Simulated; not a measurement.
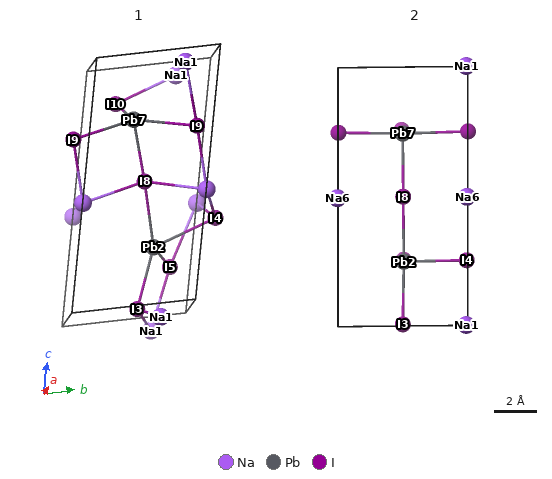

Two geometries of crystalline NaPbI$_{3}$ (built on the cubic perovskite type), drawn at one scale. One is the start of a relaxation, the other its converged end. Style: ball-and-stick. Shown: the cell of the calculation, along the a axis.

Level of theory: DFT, PBEsol, plane waves, PAW. (plane-wave cutoff 420 eV; k-point mesh 4 × 4 × 2; occupations fermi dirac; smearing width 0.05 eV; no spin polarisation; cell and atoms relaxed; force threshold 0.01 eV/Å; at most 120 steps)

Question: Which one is relaxed?

Answer: Structure 1 is the relaxed one. Case: shaken. The largest moves relative to the cell, 2.07 Å, are those of I5 and I9. I5 goes roughly along [−1 3 −1]. By element the largest moves are I 2.07 Å, Na 1.83 Å, Pb 1.23 Å. The volume changes by −12.9 %, with a 6.216 → 5.960 Å (−4.1 %), b 6.191 → 5.963 Å (−3.7 %), c 12.371 → 12.306 Å (−0.5 %), α 89.4° → 77.7°, β 90.6° → 77.7°, γ 90.5° → 80.8°. Among the contacts that change: Na6–I9 4.399 → 3.204 Å, I4–Na6 4.426 → 3.239 Å, Na1–I3 4.342 → 3.185 Å, Na1–I10 4.345 → 3.211 Å. New bonds form, among them: I4–Na6 (4.26 → 3.21 Å), I4–Na6 (4.43 → 3.24 Å), I5–Na6 (4.27 → 3.37 Å), Na1–I10 (4.31 → 3.24 Å). Among the angles between lasting bonds that change: I3–Pb7–I9 89.3° → 132.1°, I8–Pb7–I10 87.9° → 130.6°, I4–Pb2–I5 86.1° → 128.3°. The space group (tolerance 0.01 Å) goes from P1 (No. 1) to Cc (No. 9). The energy falls by 162 meV per atom in 45 accepted moves (50 points after the start). Largest force component: 0.72 eV/Å at the start, 0.0033 eV/Å at the end. Pressure: 0.61 GPa at the start and 0.00 GPa at the end. The line search rejected the trial steps at points 21, 33, 44 of the run. The SCF was repeated twice at an unchanged geometry on a basis and grid sized afresh for the cell, which shifted the energy by 0.5 meV per atom at most.

The PBEsol relaxation behind this (10 atoms in its input) needed 9.2 min of wall time on 2 threads of AMD EPYC 9R45 (Zen 5), with a peak memory of 1.3 GiB. Launch command: `dft run input.yaml --threads 2 --pin off --max-ram 2211MiB --backend cpu --events-out ev --progress --plain --runs-dir out`. The host was shared, and the program was a development build.
